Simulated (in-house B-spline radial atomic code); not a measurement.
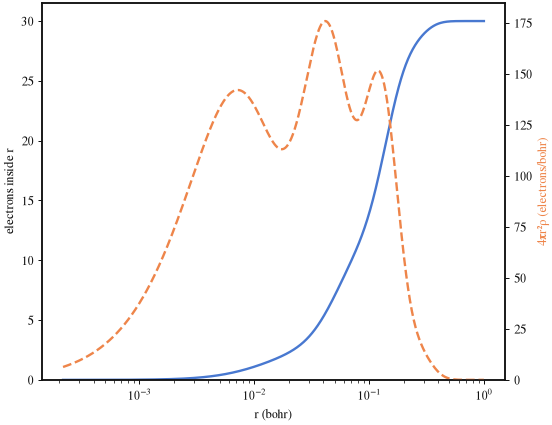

The uranium ion U⁶²⁺; electrons: [Ar] 3d10 4s2. Computed with an in-house B-spline radial code: scalar-relativistic (spin-free one-electron X2C) revTPSS, spin-polarised, spherical fractional occupations, Fermi nucleus, basis-set limit. Radial functions and radii carry no picture-change correction.

The plot shows the number of electrons inside radius r (solid) and the radial density 4πr²ρ (dashed).

**Read the plot.**

The count levels off at 30 electrons. Half of them lie within 0.107 bohr, 90 % within 0.222 bohr and 99 % within 0.382 bohr. The radial density has minima at 0.017 and 0.078 bohr, where the count stands at 2.0 and 11.0; these part the shells that the density resolves.

The run behind this took 0.32 s (wall time) on one thread (processor not recorded).
